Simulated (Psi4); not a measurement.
Energy and gradient calculation, with input and output: CH₅OSi

CH₅OSi, multiplicity 2, SMILES CO[SiH2], computed with PBE0/6-311+G**, UKS (Psi4 1.11).

The geometry comes from this level: PBE0-D4/def2-TZVP.

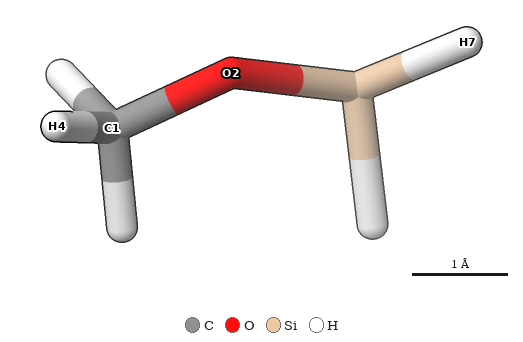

**Figure 1.** The structure as given in the input (stick view, seen at a tilt; atoms are numbered from 1 in the order of the input).

**Results in brief**

- outcome: converged
- total energy: −405.577749 hartree
- basis functions: 104
- largest force: 0.488 eV/Å
- ⟨S²⟩: 0.752
- dipole moment: 1.31 D
- hardware: 1 thread of Intel Xeon (Sapphire Rapids), 64 GiB of memory available, shared host
- wall time: 13 s
- peak memory: 0.68 GiB

**Input file (input.in)**
```
memory 1.6 GB

molecule mol {
  0 2
  C     -0.271800     1.080800     0.340700
  O     -0.195600     0.114500    -0.681700
  Si    -0.003400    -1.496100    -0.407900
  H     -0.113000     2.063100    -0.106900
  H      0.493600     0.918800     1.108600
  H     -1.256300     1.070300     0.819300
  H      0.350800    -2.094700    -1.723600
  H      1.087900    -1.713800     0.595800
  symmetry c1
}

set basis 6-311+G**
set reference uks
set scf_type df

result, w = gradient("pbe0", return_wfn=True)
```

Launch command:
```bash
psi4 input.in input.out -n 1
```

**Output**
```
Psi4 1.11 release

gradient() will perform analytic gradient computation.

   => Loading Basis Set <=

    Name: 6-311+G**
    Role: ORBITAL
    Keyword: BASIS

         ---------------------------------------------------------
                                   SCF
                              UKS Reference
                        1 Threads,   1525 MiB Core
         ---------------------------------------------------------

  ==> Geometry <==

    Molecular point group: c1
    Full point group: C1

    Geometry (in Angstrom), charge = 0, multiplicity = 2:

       Center              X                  Y                   Z               Mass
    ------------   -----------------  -----------------  -----------------  -----------------
         C           -0.174802333612     1.520223545033     0.628000765353    12.000000000000
         O           -0.098602333612     0.553923545033    -0.394399234647    15.994914619570
         SI           0.093597666388    -1.056676454967    -0.120599234647    27.976926534650
         H           -0.016002333612     2.502523545033     0.180400765353     1.007825032230
         H            0.590597666388     1.358223545033     1.395900765353     1.007825032230
         H           -1.159302333612     1.509723545033     1.106600765353     1.007825032230
         H            0.447797666388    -1.655276454967    -1.436299234647     1.007825032230
         H            1.184897666388    -1.274376454967     0.883100765353     1.007825032230

  Running in c1 symmetry.

  Rotational constants: A =      1.35437  B =      0.19447  C =      0.17936 [cm^-1]
  Rotational constants: A =  40603.13070  B =   5830.17474  C =   5377.09150 [MHz]
  Nuclear repulsion =  109.472985545356423

  Charge       = 0
  Multiplicity = 2
  Electrons    = 33
  Nalpha       = 17
  Nbeta        = 16

  ==> Algorithm <==

  SCF Algorithm Type is DF.
  DIIS enabled.
  MOM disabled.
  Fractional occupation disabled.
  Guess Type is SAD.
  Energy threshold   = 1.00e-08
  Density threshold  = 1.00e-08
  Integral threshold = 1.00e-12

  ==> Primary Basis <==

  Basis Set: 6-311+G**
    Blend: 6-311+G**
    Number of shells: 54
    Number of basis functions: 104
    Number of Cartesian functions: 107
    Spherical Harmonics?: true
    Max angular momentum: 2

  ==> DFT Potential <==

   => LibXC <=

    Version 7.1.2

   => Composite Functional: PBE0 <=

    PBE0 Hyb-GGA Exchange-Correlation Functional

    Deriv               =              1
    GGA                 =           TRUE
    Meta                =          FALSE

    Exchange Hybrid     =           TRUE
    MP2 Hybrid          =          FALSE

   => Exchange Functionals <=

    0.7500   Perdew, Burke & Ernzerhof

   => Exact (HF) Exchange <=

    0.2500               HF

   => Correlation Functionals <=

    1.0000   Perdew, Burke & Ernzerhof

   => LibXC Density Thresholds  <==

    XC_HYB_GGA_XC_PBEH:  1.00E-15

   => Molecular Quadrature <=

    Radial Scheme          =       TREUTLER
    Pruning Scheme         =           NONE
    Nuclear Scheme         =       TREUTLER

    Blocking Scheme        =         OCTREE
    BS radius alpha        =              1
    Pruning alpha          =              1
    Radial Points          =             75
    Spherical Points       =            302
    Total Points           =         174488
    Total Blocks           =           1359
    Max Points             =            256
    Max Functions          =            104
    Weights Tolerance      =       1.00E-15

   => Loading Basis Set <=

    Name: (6-311+G** AUX)
    Role: JKFIT
    Keyword: DF_BASIS_SCF

  ==> Integral Setup <==

  DFHelper Memory: AOs need 0.044 GiB; user supplied 0.700 GiB.
  SCF_SUBTYPE=INCORE selected. In-core MEM_DF algorithm will be used.
  Using in-core AOs.

  ==> MemDFJK: Density-Fitted J/K Matrices <==

    J tasked:                   Yes
    K tasked:                   Yes
    wK tasked:                   No
    Memory [MiB]:               717
    Algorithm:                 Core
    Schwarz Cutoff:           1E-12
    Mask sparsity (%):       1.7012
    Fitting Condition:        1E-10

   => Auxiliary Basis Set <=

  Basis Set: (6-311+G** AUX)
    Blend: HEAVY-AUG-CC-PVTZ-JKFIT
    Number of shells: 152
    Number of basis functions: 504
    Number of Cartesian functions: 617
    Spherical Harmonics?: true
    Max angular momentum: 4

  Cached 100.0% of DFT collocation blocks in 0.417 [GiB].

  Minimum eigenvalue in the overlap matrix is 1.7223230760E-03.
  Reciprocal condition number of the overlap matrix is 2.1122353520E-04.
    Using symmetric orthogonalization.

  ==> Pre-Iterations <==

  SCF Guess: Superposition of Atomic Densities via on-the-fly atomic UHF (no occupation information).

   -------------------------
    Irrep   Nso     Nmo
   -------------------------
     A        104     104
   -------------------------
    Total     104     104
   -------------------------

  ==> Iterations <==

                           Total Energy        Delta E     RMS |[F,P]|

   @DF-UKS iter SAD:  -405.00880013959187   -4.05009e+02   0.00000e+00
   @DF-UKS iter   1:  -405.35365665045941   -3.44857e-01   7.07965e-03 ADIIS/DIIS
   @DF-UKS iter   2:  -404.91499213599138    4.38665e-01   1.18012e-02 ADIIS/DIIS
   @DF-UKS iter   3:  -405.55998259546226   -6.44990e-01   2.10474e-03 ADIIS/DIIS
   @DF-UKS iter   4:  -405.57625461556682   -1.62720e-02   5.57183e-04 ADIIS/DIIS
   @DF-UKS iter   5:  -405.57761688266754   -1.36227e-03   1.66697e-04 ADIIS/DIIS
   @DF-UKS iter   6:  -405.57774405805623   -1.27175e-04   2.49905e-05 DIIS
   @DF-UKS iter   7:  -405.57774815460232   -4.09655e-06   4.67446e-06 DIIS
   @DF-UKS iter   8:  -405.57774846713170   -3.12529e-07   1.80732e-06 DIIS
   @DF-UKS iter   9:  -405.57774850122303   -3.40913e-08   3.78953e-07 DIIS
   @DF-UKS iter  10:  -405.57774850313575   -1.91272e-09   9.09323e-08 DIIS
   @DF-UKS iter  11:  -405.57774850324239   -1.06638e-10   2.28902e-08 DIIS
   @DF-UKS iter  12:  -405.57774850324944   -7.04858e-12   6.77995e-09 DIIS
  Energy and wave function converged.

  ==> Post-Iterations <==

   Electrons on quadrature grid:
      Nalpha   =   16.9999886262 ; deviation = -1.137e-05
      Nbeta    =   15.9999928062 ; deviation = -7.194e-06
      Ntotal   =   32.9999814324 ; deviation = -1.857e-05

   @Spin Contamination Metric:   1.663175143E-03
   @S^2 Expected:                7.500000000E-01
   @S^2 Observed:                7.516631751E-01
   @S   Expected:                5.000000000E-01
   @S   Observed:                5.000000000E-01

    Orbital Energies [Eh]
    ---------------------

    Alpha Occupied:

       1A    -66.262501     2A    -19.217018     3A    -10.275263
       4A     -5.347903     5A     -3.685177     6A     -3.681855
       7A     -3.679585     8A     -1.060303     9A     -0.719881
      10A     -0.564063    11A     -0.480460    12A     -0.476419
      13A     -0.460369    14A     -0.369433    15A     -0.345784
      16A     -0.326592    17A     -0.215116

    Alpha Virtual:

      18A     -0.003834    19A      0.013249    20A      0.030780
      21A      0.044207    22A      0.045065    23A      0.055556
      24A      0.067564    25A      0.076264    26A      0.094634
      27A      0.102767    28A      0.114028    29A      0.156124
      30A      0.174920    31A      0.193043    32A      0.223541
      33A      0.230239    34A      0.239491    35A      0.271712
      36A      0.275263    37A      0.281537    38A      0.317987
      39A      0.357907    40A      0.383618    41A      0.413128
      42A      0.435148    43A      0.444758    44A      0.509929
      45A      0.541657    46A      0.580748    47A      0.597684
      48A      0.629192    49A      0.667094    50A      0.681726
      51A      0.739693    52A      0.836085    53A      0.913505
      54A      0.930340    55A      1.000736    56A      1.015223
      57A      1.142923    58A      1.168590    59A      1.207602
      60A      1.231992    61A      1.274339    62A      1.314906
      63A      1.374363    64A      1.446612    65A      1.463446
      66A      1.529965    67A      1.544538    68A      1.564854
      69A      1.584505    70A      1.628966    71A      1.671475
      72A      1.692812    73A      1.760677    74A      1.944605
      75A      2.032265    76A      2.102631    77A      2.130490
      78A      2.169925    79A      2.426184    80A      2.478757
      81A      2.487403    82A      2.518571    83A      2.562144
      84A      2.611573    85A      2.642652    86A      2.809233
      87A      2.904493    88A      2.990776    89A      3.046912
      90A      3.156111    91A      3.350887    92A      3.805888
      93A      3.826991    94A      4.045978    95A      5.035585
      96A      5.084892    97A      5.545194    98A      5.666374
      99A     11.383639   100A     11.485792   101A     11.554474
     102A     23.996312   103A     50.002703   104A    141.275637

    Beta Occupied:

       1A    -66.259256     2A    -19.213645     3A    -10.275382
       4A     -5.343810     5A     -3.679748     6A     -3.677286
       7A     -3.674847     8A     -1.053498     9A     -0.718327
      10A     -0.552860    11A     -0.475982    12A     -0.472910
      13A     -0.447382    14A     -0.361948    15A     -0.330910
      16A     -0.318283

    Beta Virtual:

      17A     -0.080331    18A      0.007904    19A      0.020160
      20A      0.036975    21A      0.048551    22A      0.057144
      23A      0.069812    24A      0.078939    25A      0.087549
      26A      0.102263    27A      0.112886    28A      0.123159
      29A      0.157671    30A      0.178681    31A      0.199125
      32A      0.225459    33A      0.235295    34A      0.244378
      35A      0.277274    36A      0.281114    37A      0.304017
      38A      0.326427    39A      0.366250    40A      0.394463
      41A      0.420808    42A      0.439329    43A      0.456228
      44A      0.530911    45A      0.543464    46A      0.585799
      47A      0.606054    48A      0.643626    49A      0.676467
      50A      0.699466    51A      0.766699    52A      0.845915
      53A      0.920371    54A      0.939543    55A      1.004133
      56A      1.020487    57A      1.145699    58A      1.176594
      59A      1.234608    60A      1.248695    61A      1.285504
      62A      1.318080    63A      1.386274    64A      1.447172
      65A      1.470788    66A      1.539489    67A      1.545487
      68A      1.566260    69A      1.593057    70A      1.636234
      71A      1.672222    72A      1.695572    73A      1.761759
      74A      1.954457    75A      2.032897    76A      2.108689
      77A      2.134508    78A      2.170818    79A      2.426536
      80A      2.479790    81A      2.488136    82A      2.519506
      83A      2.562930    84A      2.621410    85A      2.651747
      86A      2.810516    87A      2.913287    88A      2.994656
      89A      3.051701    90A      3.162424    91A      3.355447
      92A      3.806347    93A      3.827676    94A      4.048286
      95A      5.046932    96A      5.089329    97A      5.547780
      98A      5.676335    99A     11.396969   100A     11.488971
     101A     11.557630   102A     23.996210   103A     50.005638
     104A    141.279019

    Final Occupation by Irrep:
              A
    DOCC [    16 ]
    SOCC [     1 ]
    NA   [    17 ]
    NB   [    16 ]

  @DF-UKS Final Energy:  -405.57774850324944

   => Energetics <=

    Nuclear Repulsion Energy =            109.4729855453564227
    One-Electron Energy =                -776.4154388000054041
    Two-Electron Energy =                 289.0402790830179924
    DFT Exchange-Correlation Energy =     -27.6755743316184848
    Empirical Dispersion Energy =           0.0000000000000000
    VV10 Nonlocal Energy =                  0.0000000000000000
    Total Energy =                       -405.5777485032494383

  UHF NO Occupations:
  HONO-2 :   15  A 1.9999185
  HONO-1 :   16  A 1.9993663
  HONO-0 :   17  A 1.0000000
  LUNO+0 :   18  A 0.0006337
  LUNO+1 :   19  A 0.0000815
  LUNO+2 :   20  A 0.0000752
  LUNO+3 :   21  A 0.0000222

Computation Completed

Properties will be evaluated at   0.000000,   0.000000,   0.000000 [a0]

Properties computed using the SCF density matrix

 Multipole Moments:

 ------------------------------------------------------------------------------------
     Multipole            Electronic (a.u.)      Nuclear  (a.u.)        Total (a.u.)
 ------------------------------------------------------------------------------------

 L = 1.  Multiply by 2.5417464519 to convert [e a0] to [Debye]
 Dipole X            :         -0.9907146            0.9840238           -0.0066907
 Dipole Y            :         -2.0682989            2.2678168            0.1995180
 Dipole Z            :         -1.5147595            1.9920080            0.4772485
 Magnitude           :                                                    0.5173184

 ------------------------------------------------------------------------------------

	total time  =          9 seconds =       0.15 minutes

         ------------------------------------------------------------
                                   SCF GRAD
         ------------------------------------------------------------

  ==> Geometry <==

    Molecular point group: c1
    Full point group: C1

    Geometry (in Angstrom), charge = 0, multiplicity = 2:

       Center              X                  Y                   Z               Mass
    ------------   -----------------  -----------------  -----------------  -----------------
         C           -0.174802333612     1.520223545033     0.628000765353    12.000000000000
         O           -0.098602333612     0.553923545033    -0.394399234647    15.994914619570
         SI           0.093597666388    -1.056676454967    -0.120599234647    27.976926534650
         H           -0.016002333612     2.502523545033     0.180400765353     1.007825032230
         H            0.590597666388     1.358223545033     1.395900765353     1.007825032230
         H           -1.159302333612     1.509723545033     1.106600765353     1.007825032230
         H            0.447797666388    -1.655276454967    -1.436299234647     1.007825032230
         H            1.184897666388    -1.274376454967     0.883100765353     1.007825032230

  Nuclear repulsion =  109.472985545356423

  ==> Basis Set <==

  Basis Set: 6-311+G**
    Blend: 6-311+G**
    Number of shells: 54
    Number of basis functions: 104
    Number of Cartesian functions: 107
    Spherical Harmonics?: true
    Max angular momentum: 2

  ==> DFJKGrad: Density-Fitted SCF Gradients <==

    Gradient:                    1
    J tasked:                  Yes
    K tasked:                  Yes
    wK tasked:                  No
    Integrals threads:           1
    Memory [MiB]:             1144
    Schwarz Cutoff:          1E-12
    Fitting Condition:       1E-10

   => Auxiliary Basis Set <=

  Basis Set: (6-311+G** AUX)
    Blend: HEAVY-AUG-CC-PVTZ-JKFIT
    Number of shells: 152
    Number of basis functions: 504
    Number of Cartesian functions: 617
    Spherical Harmonics?: true
    Max angular momentum: 4

  ==> DFT Potential <==

   => LibXC <=

    Version 7.1.2

   => Composite Functional: PBE0 <=

    PBE0 Hyb-GGA Exchange-Correlation Functional

    Deriv               =              1
    GGA                 =           TRUE
    Meta                =          FALSE

    Exchange Hybrid     =           TRUE
    MP2 Hybrid          =          FALSE

   => Exchange Functionals <=

    0.7500   Perdew, Burke & Ernzerhof

   => Exact (HF) Exchange <=

    0.2500               HF

   => Correlation Functionals <=

    1.0000   Perdew, Burke & Ernzerhof

   => LibXC Density Thresholds  <==

    XC_HYB_GGA_XC_PBEH:  1.00E-15

   => Molecular Quadrature <=

    Radial Scheme          =       TREUTLER
    Pruning Scheme         =           NONE
    Nuclear Scheme         =       TREUTLER

    Blocking Scheme        =         OCTREE
    BS radius alpha        =              1
    Pruning alpha          =              1
    Radial Points          =             75
    Spherical Points       =            302
    Total Points           =         174488
    Total Blocks           =           1359
    Max Points             =            256
    Max Functions          =            104
    Weights Tolerance      =       1.00E-15

  -Total Gradient:
     Atom            X                  Y                   Z
    ------   -----------------  -----------------  -----------------
       1        0.000145419727    -0.001760980815    -0.000294777905
       2        0.000747645883    -0.007571566437     0.001243669856
       3       -0.000525427089     0.009478251844    -0.000239703614
       4       -0.000029194210    -0.000333615020     0.000302511096
       5       -0.000661735239     0.000051279994    -0.000539827731
       6        0.000817519386    -0.000001339893    -0.000239675374
       7        0.000055711127     0.000354014021     0.000462711889
       8       -0.000557286855    -0.000055412337    -0.000680717686

	total time  =          3 seconds =       0.05 minutes

    Psi4 run time: 0:00:11.86
```
